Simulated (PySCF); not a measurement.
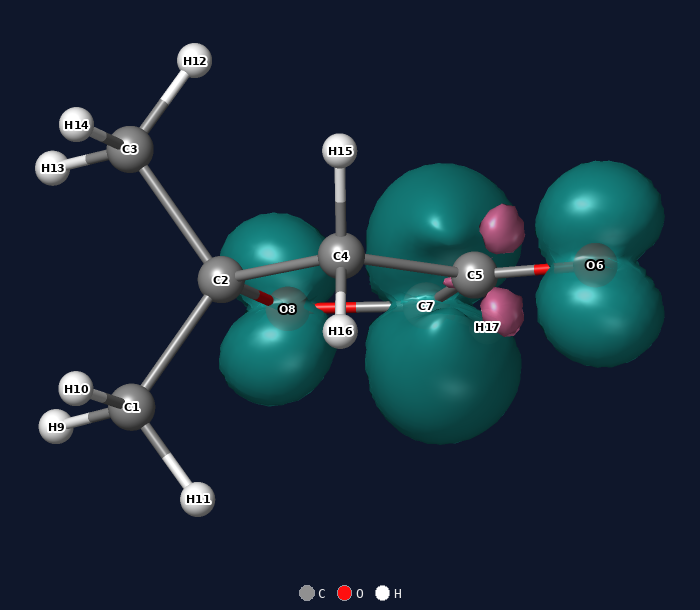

Figure 1: C$_{6}$H$_{9}$O$_{2}$ (doublet). Isosurfaces of the spin density at +0.03 (teal) and −0.03 e/Å³ (pink), seen at a tilt.

Geometry: GFN2-xTB.

The calculation used UKS B3LYP, pcH-1 on C H O, non-relativistic, mean-field spin-orbit, GIAO in PySCF 2.14.0, density-fitted response routines.

```yaml
atoms:
  - { symbol: C, position_ang: [-0.6877, -1.2133, -1.0777] }
  - { symbol: C, position_ang: [-0.3512, -0.0552, -0.1403] }
  - { symbol: C, position_ang: [-1.6129, 0.4960, 0.5213] }
  - { symbol: C, position_ang: [0.7408, -0.4121, 0.8750] }
  - { symbol: C, position_ang: [1.9008, 0.5271, 0.5295] }
  - { symbol: O, position_ang: [2.9839, 0.5813, 1.0979] }
  - { symbol: C, position_ang: [1.4372, 1.2944, -0.5651] }
  - { symbol: O, position_ang: [0.2038, 1.0076, -0.9603] }
  - { symbol: H, position_ang: [-1.3778, -0.8769, -1.8472] }
  - { symbol: H, position_ang: [-1.1475, -2.0216, -0.5165] }
  - { symbol: H, position_ang: [0.2160, -1.5814, -1.5579] }
  - { symbol: H, position_ang: [-1.3653, 1.3493, 1.1487] }
  - { symbol: H, position_ang: [-2.3206, 0.8172, -0.2384] }
  - { symbol: H, position_ang: [-2.0742, -0.2742, 1.1332] }
  - { symbol: H, position_ang: [0.4238, -0.2437, 1.9042] }
  - { symbol: H, position_ang: [1.0675, -1.4482, 0.7879] }
  - { symbol: H, position_ang: [1.9565, 2.0659, -1.1041] }
```

Describe the spin distribution.

Answer. The unpaired spin (1 electron) lies mostly on C7 (about 0.4), O6 (about 0.3) and O8 (about 0.2), in electrons by Hirshfeld's partition.

The PySCF run behind this (17 atoms in its input) took 80 s of wall time on one thread of Arm Neoverse V2, with a peak memory of 1 GiB. The host was shared with other jobs.
